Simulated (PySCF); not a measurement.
**Run report: C37H80Si2, NMR shielding calculation**

The run: NMR shielding calculation of C37H80Si2. Method and program: GIAO KT3/pcSseg-1 NMR shielding, non-relativistic, gas phase (PySCF 2.14.0).

The geometry comes from this level: GFN2-xTB. Figures and captions count atoms from 1; the log counts them from 0 in places.

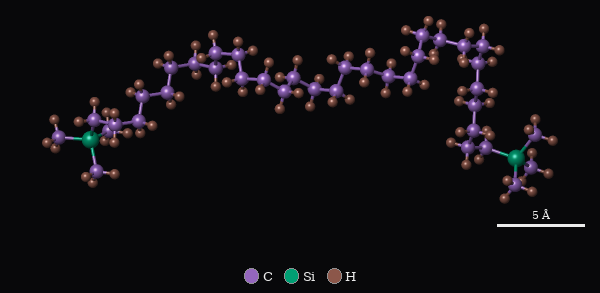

The structure (ball-and-stick view, seen at a tilt). Bond lengths as drawn: C–C 1.53 Å, C–H 1.08 to 1.09 Å and C–Si 1.91 to 1.92 Å.

## The input
```
{"job": {"kind": "nmr", "xc": "KT3", "basis": "pcSseg-1", "pop": false}, "charge": 0, "multiplicity": 1}
C    -12.021396    -5.907894    -1.488680
Si   -11.259713    -4.165142    -1.656581
C    -12.337087    -2.963022    -0.634294
C    -11.299692    -3.668279    -3.499366
C     -9.454792    -4.284045    -1.018788
C     -8.497412    -3.178697    -1.463915
C     -8.862797    -1.779899    -0.970633
C     -8.858206    -1.658639     0.551502
C     -9.027401    -0.212054     1.010102
C     -9.021088    -0.099490     2.532884
C     -9.310508     1.312233     3.046376
C     -8.312060     2.380217     2.595543
C     -6.880456     2.084280     3.036618
C     -5.924708     3.255694     2.806588
C     -5.773811     3.683505     1.344645
C     -5.325578     2.576499     0.387085
C     -4.014872     1.881444     0.759101
C     -2.811019     2.820519     0.754236
C     -1.498253     2.121789     1.113997
C     -0.999149     1.178290     0.021859
C      0.294742     0.450656     0.392858
C      1.499411     1.351348     0.676832
C      1.914435     2.204429    -0.518938
C      3.084488     3.145753    -0.225998
C      4.403156     2.432240     0.102626
C      4.693613     2.361313     1.601871
C      6.045487     1.720854     1.918516
C      6.096683     0.232732     1.576924
C      7.350181    -0.464803     2.108793
C      8.673586     0.093377     1.581803
C      8.816118     0.003651     0.063942
C     10.204904     0.439699    -0.397427
C     10.357554     0.350479    -1.913939
C     11.660093     0.962862    -2.424833
C     12.930166     0.291702    -1.902589
Si    13.200984    -1.539855    -2.403379
C     12.764572    -1.814856    -4.241597
C     12.224959    -2.767154    -1.311180
C     15.059479    -1.909802    -2.166821
H    -13.050490    -5.918581    -1.832301
H    -11.473793    -6.638679    -2.075323
H    -12.017868    -6.245360    -0.457125
H    -12.294485    -3.198752     0.424651
H    -13.377070    -3.034017    -0.938278
H    -12.036337    -1.927159    -0.749981
H    -10.917447    -2.665432    -3.661361
H    -10.703921    -4.348541    -4.100495
H    -12.314212    -3.698444    -3.885120
H     -9.451974    -4.340583     0.069964
H     -9.041758    -5.233731    -1.366921
H     -7.489780    -3.416621    -1.108371
H     -8.462440    -3.163398    -2.555199
H     -8.138794    -1.069885    -1.381839
H     -9.845332    -1.501948    -1.354499
H     -9.666421    -2.260201     0.970195
H     -7.913215    -2.049242     0.938936
H     -8.216093     0.386133     0.591307
H     -9.968688     0.183884     0.620412
H     -9.784932    -0.770226     2.935685
H     -8.057902    -0.440878     2.916556
H    -10.308572     1.608077     2.712903
H     -9.324775     1.284047     4.139124
H     -8.621733     3.337882     3.022991
H     -8.354135     2.479475     1.510796
H     -6.506636     1.206040     2.510642
H     -6.884599     1.850908     4.104947
H     -6.280365     4.118299     3.376836
H     -4.943919     2.988843     3.205650
H     -5.057706     4.507113     1.301797
H     -6.728499     4.075278     0.986860
H     -5.219499     3.012749    -0.610053
H     -6.110284     1.820109     0.323298
H     -3.847825     1.078737     0.037715
H     -4.106404     1.420183     1.743987
H     -2.980085     3.619854     1.478025
H     -2.714740     3.282318    -0.231781
H     -1.629608     1.562488     2.043935
H     -0.743338     2.889730     1.292535
H     -0.856004     1.740833    -0.902465
H     -1.759109     0.419682    -0.175695
H      0.106870    -0.160254     1.280059
H      0.552480    -0.229649    -0.423303
H      1.282394     1.999853     1.527709
H      2.332273     0.704788     0.958986
H      1.066945     2.814945    -0.835576
H      2.179980     1.549487    -1.352845
H      3.230290     3.775273    -1.107059
H      2.813284     3.805920     0.600690
H      4.377765     1.426816    -0.318997
H      5.228629     2.965716    -0.375083
H      3.905849     1.804642     2.111295
H      4.688561     3.378269     2.003310
H      6.823542     2.253940     1.369360
H      6.248440     1.841383     2.986033
H      5.223582    -0.258732     2.015731
H      6.039853     0.096770     0.496761
H      7.290968    -1.525281     1.850072
H      7.356244    -0.392437     3.199734
H      9.487793    -0.472424     2.043078
H      8.785634     1.132900     1.895438
H      8.634492    -1.025421    -0.256957
H      8.069327     0.639564    -0.414752
H     10.952416    -0.192356     0.084155
H     10.380975     1.470789    -0.078959
H      9.521381     0.878112    -2.382374
H     10.298239    -0.693488    -2.224397
H     11.675610     2.020576    -2.144017
H     11.661156     0.915507    -3.515658
H     12.962339     0.384964    -0.816892
H     13.781153     0.866642    -2.275212
H     13.015209    -2.825176    -4.550673
H     13.317787    -1.133166    -4.880616
H     11.707802    -1.664695    -4.438309
H     12.516048    -3.788912    -1.535966
H     12.423456    -2.599886    -0.256919
H     11.152084    -2.696840    -1.455966
H     15.364890    -1.764130    -1.135414
H     15.674541    -1.264078    -2.785720
H     15.289857    -2.935895    -2.434770
```

The first line tells a small driver script what to run in PySCF; the rest is the geometry in Å.

Run on 4 CPU threads, shared host.

Launched with:
```bash
OMP_NUM_THREADS=4 python <driver script> task.json out
```

## The program's output
```
start: PBE on a coarse grid of 87096 points
cycle   1  E = -2033.3811238607  dE =  1.941e+00  |g| = 1.776e+00  |ddm| = 9.580e+00
cycle   2  E = -2032.1698559226  dE =  1.211e+00  |g| = 2.746e+00  |ddm| = 4.561e+00
cycle   3  E = -2034.2526505668  dE = -2.083e+00  |g| = 1.638e-01  |ddm| = 3.057e+00
cycle   4  E = -2034.2581805386  dE = -5.530e-03  |g| = 6.884e-02  |ddm| = 2.753e-01
cycle   5  E = -2034.2592741613  dE = -1.094e-03  |g| = 2.178e-02  |ddm| = 8.490e-02
cycle   6  E = -2034.2593877090  dE = -1.135e-04  |g| = 5.719e-03  |ddm| = 2.520e-02
final grid: 760170 points
cycle   7  E = -2065.5080465973  dE = -1.102e-01  |g| = 1.732e-01  |ddm| = 7.538e-01
cycle   8  E = -2065.5096256559  dE = -1.579e-03  |g| = 8.048e-02  |ddm| = 1.478e-01
cycle   9  E = -2065.5100359145  dE = -4.103e-04  |g| = 1.485e-02  |ddm| = 5.398e-02
cycle  10  E = -2065.5100986058  dE = -6.269e-05  |g| = 2.224e-03  |ddm| = 1.867e-02
cycle  11  E = -2065.5100975719  dE =  1.034e-06  |g| = 8.841e-04  |ddm| = 2.905e-03
cycle  12  E = -2065.5100994504  dE = -1.879e-06  |g| = 1.655e-04  |ddm| = 1.168e-03
cycle  13  E = -2065.5101009488  dE = -1.498e-06  |g| = 7.619e-05  |ddm| = 2.552e-04
converged SCF energy = -2065.5101009488

GIAO shielding tensors (ppm)
atom      isotropic    diamagn.    paramagn.     s11        s22        s33       span
  0 C      183.977     240.939     -56.962    177.458    182.723    191.750     14.291
  1 Si     361.784     878.159    -516.374    353.673    362.130    369.550     15.878
  2 C      182.796     247.036     -64.240    176.527    181.890    189.972     13.445
  3 C      187.356     250.692     -63.336    183.487    187.013    191.569      8.082
  4 C      166.756     254.446     -87.690    152.442    166.438    181.389     28.946
  5 C      153.595     262.978    -109.384    143.573    153.248    163.962     20.389
  6 C      148.922     268.177    -119.255    135.502    147.235    164.027     28.526
  7 C      150.010     265.005    -114.995    131.886    150.908    167.234     35.348
  8 C      150.990     255.822    -104.833    135.064    150.284    167.621     32.556
  9 C      152.642     248.471     -95.828    135.067    151.468    171.391     36.324
 10 C      149.971     245.200     -95.229    141.312    149.598    159.005     17.693
 11 C      156.365     246.940     -90.575    136.317    163.345    169.434     33.116
 12 C      158.113     254.299     -96.186    138.195    165.292    170.853     32.658
 13 C      156.053     253.498     -97.446    142.928    153.799    171.431     28.503
 14 C      160.019     254.459     -94.440    147.338    159.896    172.822     25.484
 15 C      156.306     258.152    -101.846    144.121    153.952    170.845     26.724
 16 C      156.835     261.495    -104.660    139.774    158.075    172.656     32.882
 17 C      153.293     262.609    -109.317    137.005    157.458    165.415     28.411
 18 C      153.695     262.468    -108.773    137.874    157.353    165.859     27.985
 19 C      156.456     265.550    -109.094    140.501    157.597    171.269     30.769
 20 C      151.020     262.153    -111.133    141.149    150.414    161.497     20.348
 21 C      155.018     266.123    -111.106    141.582    156.110    167.361     25.779
 22 C      151.337     260.903    -109.566    138.624    151.341    164.046     25.422
 23 C      151.200     257.804    -106.604    140.625    149.637    163.340     22.715
 24 C      151.273     262.261    -110.988    136.032    146.694    171.092     35.061
 25 C      145.493     256.393    -110.900    128.597    139.939    167.945     39.348
 26 C      151.754     262.537    -110.783    137.365    150.804    167.094     29.729
 27 C      154.607     258.927    -104.320    132.838    162.511    168.470     35.632
 28 C      149.744     256.446    -106.702    141.501    148.372    159.360     17.859
 29 C      152.718     260.517    -107.798    134.435    152.089    171.631     37.196
 30 C      151.375     256.786    -105.411    134.378    151.179    168.568     34.190
 31 C      150.050     263.513    -113.464    131.607    150.935    167.607     36.000
 32 C      148.979     250.334    -101.356    135.235    147.443    164.257     29.022
 33 C      153.665     252.747     -99.082    143.850    153.006    164.139     20.289
 34 C      166.783     239.832     -73.049    152.572    166.655    181.123     28.551
 35 Si     361.743     869.627    -507.885    353.818    361.916    369.493     15.675
 36 C      187.328     248.532     -61.204    183.278    187.123    191.585      8.307
 37 C      182.758     257.775     -75.016    176.501    181.785    189.990     13.489
 38 C      183.930     232.330     -48.400    177.438    182.651    191.700     14.262
 39 H       31.873       7.925      23.948     27.519     29.120     38.978     11.459
 40 H       31.867      25.306       6.561     27.562     29.564     38.476     10.914
 41 H       31.787      22.732       9.056     27.453     29.993     37.916     10.463
 42 H       31.622      28.152       3.470     27.879     30.042     36.945      9.067
 43 H       31.688      11.123      20.566     26.975     29.194     38.897     11.922
 44 H       31.657      36.257      -4.601     27.177     30.367     37.427     10.250
 45 H       31.569      40.653      -9.084     26.570     30.989     37.149     10.579
 46 H       31.798      34.039      -2.241     27.912     28.922     38.561     10.649
 47 H       31.775      14.769      17.006     27.653     28.807     38.865     11.212
 48 H       30.754      41.387     -10.633     26.529     31.869     33.864      7.335
 49 H       31.016      40.589      -9.573     25.290     30.743     37.015     11.725
 50 H       30.001      55.617     -25.615     24.340     29.451     36.214     11.874
 51 H       29.935      51.461     -21.527     25.331     30.029     34.445      9.114
 52 H       30.312      54.376     -24.064     24.739     30.589     35.608     10.869
 53 H       30.356      46.056     -15.700     26.583     30.043     34.443      7.860
 54 H       30.183      43.282     -13.100     24.632     30.490     35.426     10.794
 55 H       30.878      53.104     -22.227     26.134     32.440     34.059      7.925
 56 H       30.241      45.439     -15.198     23.702     30.726     36.296     12.594
 57 H       30.851      32.161      -1.310     25.986     32.381     34.186      8.200
 58 H       30.410      26.573       3.837     24.647     31.175     35.409     10.762
 59 H       30.167      39.902      -9.735     26.528     31.160     32.814      6.286
 60 H       30.049      18.657      11.392     24.987     29.266     35.893     10.907
 61 H       30.125      23.350       6.775     25.027     29.186     36.163     11.136
 62 H       30.736      23.359       7.376     24.879     31.092     36.236     11.357
 63 H       29.944      32.080      -2.136     26.173     31.360     32.298      6.125
 64 H       30.013      44.917     -14.904     24.697     31.647     33.695      8.998
 65 H       30.786      36.659      -5.873     25.273     31.329     35.756     10.483
 66 H       30.428      31.441      -1.013     25.255     29.400     36.629     11.374
 67 H       29.887      42.864     -12.978     25.061     29.561     35.038      9.976
 68 H       30.115      36.747      -6.632     25.109     29.800     35.436     10.327
 69 H       30.158      31.196      -1.039     26.062     29.474     34.937      8.875
 70 H       30.468      39.847      -9.379     26.003     29.839     35.561      9.558
 71 H       29.886      41.834     -11.949     23.971     28.929     36.758     12.787
 72 H       30.085      49.051     -18.966     22.817     32.705     34.732     11.915
 73 H       30.586      47.420     -16.834     25.399     31.552     34.806      9.406
 74 H       29.845      42.067     -12.221     22.896     31.847     34.793     11.897
 75 H       30.983      44.386     -13.403     25.627     32.563     34.759      9.132
 76 H       30.992      46.587     -15.595     25.690     33.095     34.192      8.502
 77 H       29.867      45.212     -15.345     22.654     30.541     36.406     13.752
 78 H       30.510      48.382     -17.872     25.267     32.465     33.799      8.533
 79 H       30.088      49.256     -19.168     22.975     31.353     35.936     12.961
 80 H       30.137      47.289     -17.152     24.465     30.927     35.020     10.555
 81 H       30.173      47.886     -17.713     24.380     30.753     35.386     11.007
 82 H       30.475      47.850     -17.375     24.882     32.320     34.223      9.341
 83 H       30.106      49.046     -18.940     23.070     30.037     37.211     14.140
 84 H       29.943      45.356     -15.412     23.227     30.359     36.245     13.018
 85 H       30.893      45.853     -14.960     26.255     31.552     34.871      8.616
 86 H       29.663      38.259      -8.597     23.480     30.107     35.400     11.920
 87 H       30.834      41.374     -10.541     26.567     31.630     34.304      7.737
 88 H       30.413      47.766     -17.354     25.911     30.801     34.525      8.614
 89 H       30.363      39.620      -9.257     24.306     31.212     35.571     11.265
 90 H       30.263      45.232     -14.968     25.438     30.288     35.063      9.624
 91 H       30.204      36.918      -6.714     25.014     30.874     34.724      9.710
 92 H       30.343      40.166      -9.823     25.124     31.297     34.609      9.485
 93 H       30.530      38.580      -8.050     24.931     31.294     35.366     10.435
 94 H       30.700      49.252     -18.553     24.620     31.317     36.162     11.542
 95 H       29.887      49.448     -19.561     24.984     31.166     33.509      8.525
 96 H       30.078      43.027     -12.950     25.036     29.921     35.276     10.240
 97 H       30.131      37.088      -6.958     24.787     29.841     35.764     10.977
 98 H       30.429      32.703      -2.274     24.537     31.335     35.413     10.876
 99 H       30.189      36.706      -6.517     25.827     31.889     32.852      7.025
100 H       30.894      47.753     -16.860     25.885     32.830     33.965      8.080
101 H       30.299      49.063     -18.764     23.811     30.821     36.264     12.454
102 H       30.201      39.327      -9.126     24.714     30.454     35.435     10.721
103 H       30.883      38.953      -8.070     25.818     32.904     33.929      8.111
104 H       30.323      47.569     -17.246     24.590     30.909     35.470     10.880
105 H       30.367      46.687     -16.320     26.595     30.382     34.124      7.530
106 H       30.000      32.059      -2.059     24.552     29.484     35.963     11.411
107 H       29.934      34.701      -4.767     25.491     29.718     34.593      9.102
108 H       30.755      23.950       6.805     26.506     31.802     33.958      7.452
109 H       31.012       9.943      21.069     25.369     30.475     37.191     11.822
110 H       31.773      22.207       9.566     27.794     28.803     38.722     10.928
111 H       31.793      17.481      14.312     27.937     28.793     38.647     10.711
112 H       31.571      45.822     -14.251     26.562     30.899     37.254     10.692
113 H       31.686      28.685       3.002     27.016     29.331     38.712     11.696
114 H       31.622      33.596      -1.974     27.991     29.909     36.966      8.975
115 H       31.658      52.040     -20.382     27.205     30.133     37.636     10.431
116 H       31.782      12.665      19.117     27.429     29.976     37.940     10.511
117 H       31.860       4.782      27.078     27.559     29.453     38.568     11.008
118 H       31.866       8.951      22.915     27.543     29.206     38.848     11.305
```

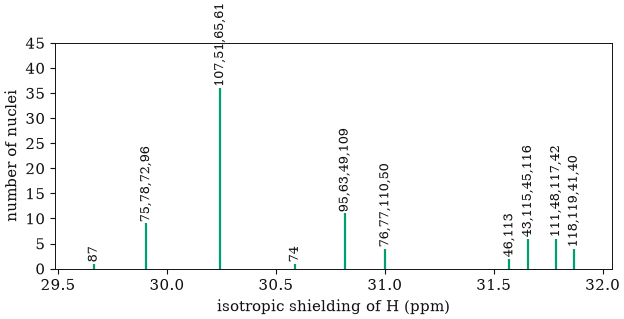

Isotropic shieldings of the hydrogen nuclei in this fixed geometry, labelled by atom number; shielding grows to the right, so chemical shift grows to the left. The least shielded is H87 (29.7 ppm), the most shielded H40 (31.9 ppm).

## Results in brief

| quantity | value |
| --- | --- |
| outcome | converged |
| total energy | −2065.510101 hartree |
| HOMO | −6.69 eV |
| LUMO | 0.13 eV |
| dipole moment | 0.18 D |
| isotropic shielding, C | 145.5 to 187.4 ppm |
| isotropic shielding, Si | 361.7 ppm |
| isotropic shielding, H | 29.7 to 31.9 ppm |
| wall time | 46 s (CPU time 2.6 min) |
| peak memory | 2.6 GiB |

Hardware: 4 threads of AMD EPYC 9R45. The machine was shared with other jobs.
